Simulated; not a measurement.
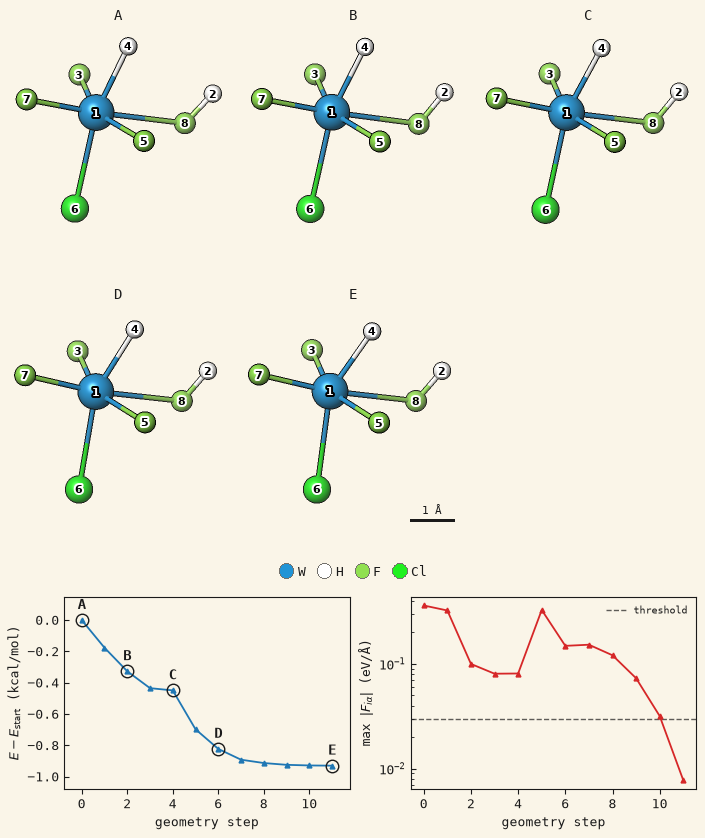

Frames of a relaxation of WH2ClF4 (multiplicity 2), marked on the history of the run. A ball-and-stick model, seen from a free direction.

The run was meant to prepare an end point of a later path (reaction) calculation, from a guessed geometry; whether the relaxed structure still is that end point isn't judged here.

Computed with an electronic-structure code, UKS B3LYP-D4/def2-SVP. (collinear spin; force threshold 0.03 eV/Å; at most 50 steps)

What happens along the run?

Answer. The atom that moves furthest after the best rigid fit is H4 (0.24 Å). Largest moves by element: H 0.24 Å, Cl 0.21 Å, F 0.17 Å, W 0.03 Å. Some distances before and after: W1–F8 2.341 → 2.314 Å, W1–F5 1.846 → 1.872 Å, W1–Cl6 2.386 → 2.362 Å, W1–F3 1.844 → 1.858 Å. Among the angles between lasting bonds that change: H4–W1–Cl6 166.5° → 153.5°, W1–F8–H2 119.6° → 110.0°, F5–W1–Cl6 92.5° → 85.0°. The energy falls by 0.93 kcal/mol in 11 geometry steps. Largest force component: 0.36 eV/Å at the start, 0.0077 eV/Å at the end. Cost: 32 s on 4 threads of INTEL(R) XEON(R) PLATINUM 8581C CPU @ 2.30GHz (Emerald Rapids) (shared host), peak memory 0.47 GiB. From step 0 to 2: H2 moves most (0.10 Å), energy −0.33 kcal/mol. From step 2 to 4: H4 moves most (0.04 Å), energy −0.12 kcal/mol. From step 4 to 6: H and Cl atoms move most (0.09 Å), energy −0.37 kcal/mol. From step 6 to 11: H4 moves most (0.07 Å), energy −0.11 kcal/mol.

| step | E − E(0), kcal/mol | largest force component, eV/Å |
| --- | --- | --- |
| 0 | 0.00 | 0.3616 |
| 1 | -0.18 | 0.3239 |
| 2 | -0.33 | 0.1000 |
| 3 | -0.43 | 0.0807 |
| 4 | -0.45 | 0.0810 |
| 5 | -0.70 | 0.3277 |
| 6 | -0.82 | 0.1488 |
| 7 | -0.89 | 0.1526 |
| 8 | -0.91 | 0.1209 |
| 9 | -0.92 | 0.0731 |
| 10 | -0.93 | 0.0318 |
| 11 | -0.93 | 0.0077 |
